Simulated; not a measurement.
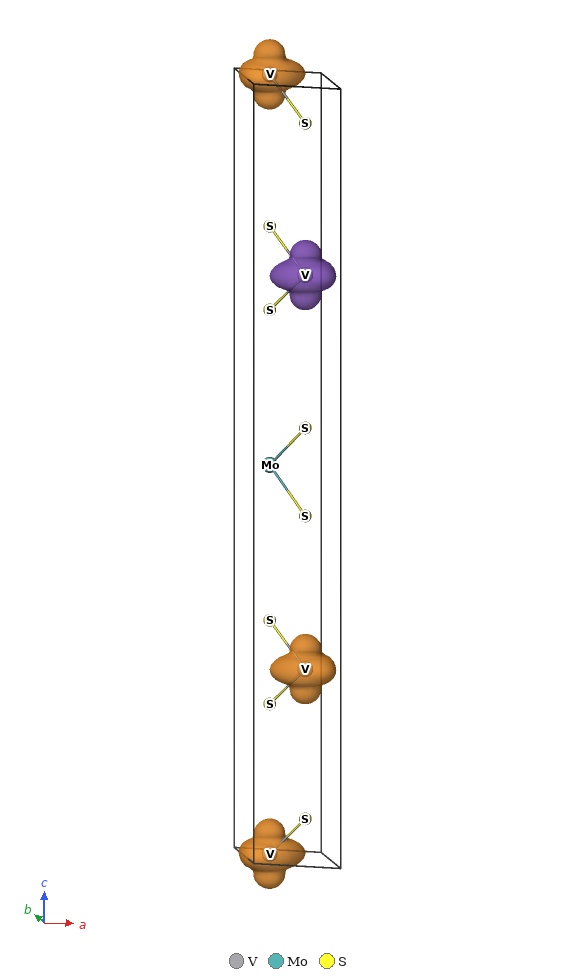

V3MoS8. Isosurfaces of the spin density (up minus down) at +0.04 (orange) and −0.04 e/Å³ (purple), seen slightly off an axis. Sticks mark near contacts.

Space group P3m1; a structure generated by program, which may or may not match a known phase; spin-polarised.

Computed with an electronic-structure code, DFT PBE, scalar-relativistic, plane waves, PAW.

In a PAW calculation such maps are meaningful between the atoms, not at the nuclei.

**Where is the spin, and how is it ordered?**

The largest spin moments sit on V: +0.7 μB (×2) and −0.7 μB in one cell of 12 atoms: ferrimagnetic (opposed moments on unlike sites) in this solution. The cell of the calculation (12 atoms) carries 0.8 μB of net spin moment.

Timing: the PBE cell relaxation behind this (12 atoms in its input) took 4.8 min (wall time) on 4 threads of Intel Xeon 6975P-C (Granite Rapids), with a peak memory of 1.3 GiB. The host was shared with other jobs. The program was a development build.
